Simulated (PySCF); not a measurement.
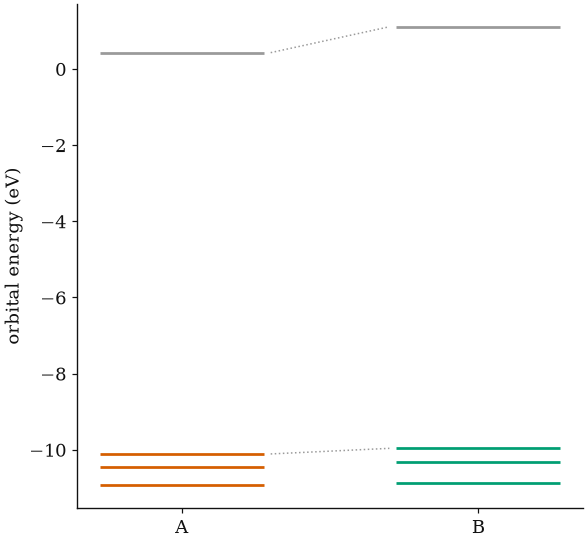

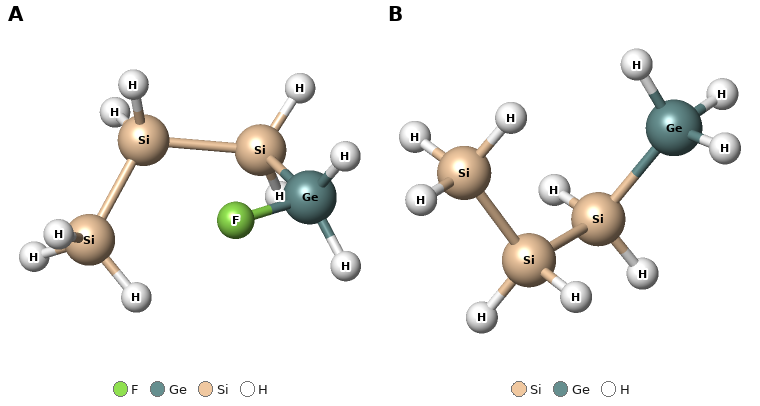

Related molecules: A is GeSi₃H₉F, SMILES [F][GeH2][SiH2][SiH2][SiH3], singlet; B is GeSi₃H₁₀, SMILES [SiH3][SiH2][SiH2][GeH3], singlet. Frontier orbital energies, ωB97X-D/def2-SVPD in PySCF, at a GFN2-xTB geometry (no frequency check); drawn are at most three filled levels and, in grey, the LUMO with any level within 0.03 eV of it; dotted lines join the HOMOs and the LUMOs.

**What does the change do to the frontier levels?**

From A to B the HOMO rises by 0.15 eV and the LUMO rises by 0.68 eV, so the separation goes from 10.54 to 11.07 eV.

Limits of at least one run: empty levels above zero depend strongly on the basis; one conformer of a flexible molecule; the tight-binding geometry is rougher than a DFT one and adds to the error.

Of two timed runs behind this (TDDFT wB97X-D/def2-SVPD; inputs of 14 atoms), the shorter took 63 s of wall time and the longer 96 s, on one thread of Arm Neoverse N1. The hosts were shared with other jobs, which can slow a run.
